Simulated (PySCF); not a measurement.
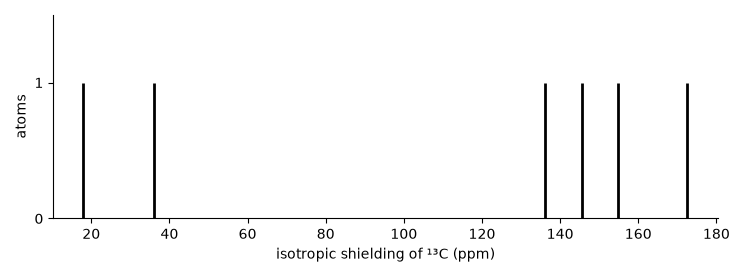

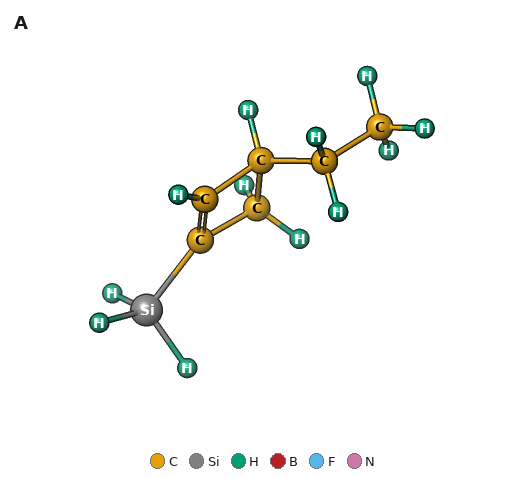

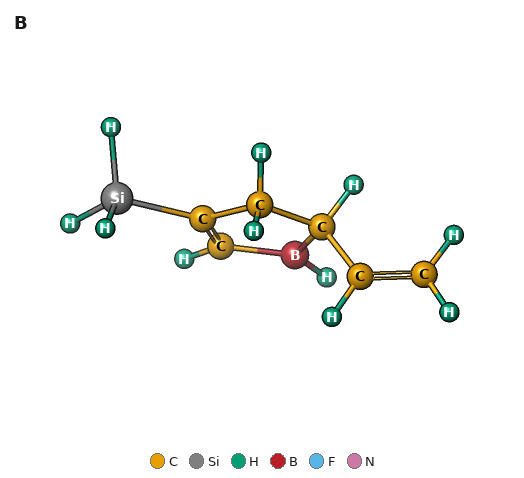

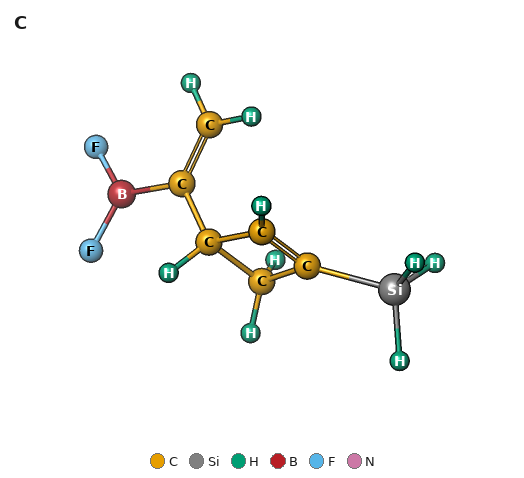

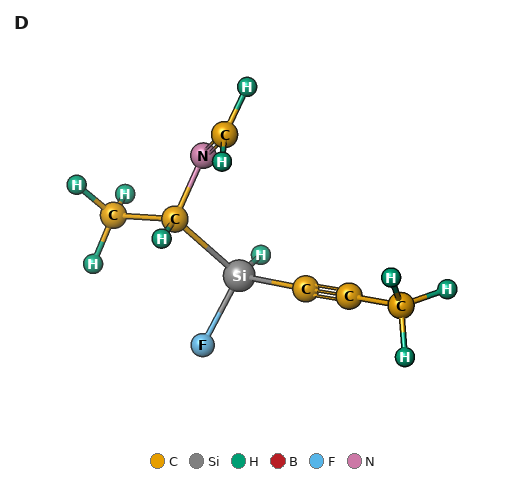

The sticks are computed shieldings of one of the molecules, for one fixed geometry (GFN2-xTB) with near-equal lines merged to their mean. Low shielding means a high chemical shift. Method: GIAO PBE0/pcSseg-1 NMR shielding, non-relativistic, gas phase (PySCF 2.14.0).

Which molecule gives this pattern?

Answer. A, `CC[C@@H]1C=C([SiH3])C1`. Its 6 C atoms give lines at 18.0, 36.1, 136.2, 145.7, 154.8, 172.6 ppm.

The geometry is semi-empirical. Around B, Si such bond lengths and angles can be off by a tenth of an ångström or more and by several degrees, and values that hang on the shape move with them.

Cost: 4 timed runs behind this (PBE0/pcSseg-1 NMR shielding; inputs of 19 atoms) needed 53 to 85 s of wall time each, on one thread of Arm Neoverse N1. The hosts were shared with other jobs, which can slow a run.
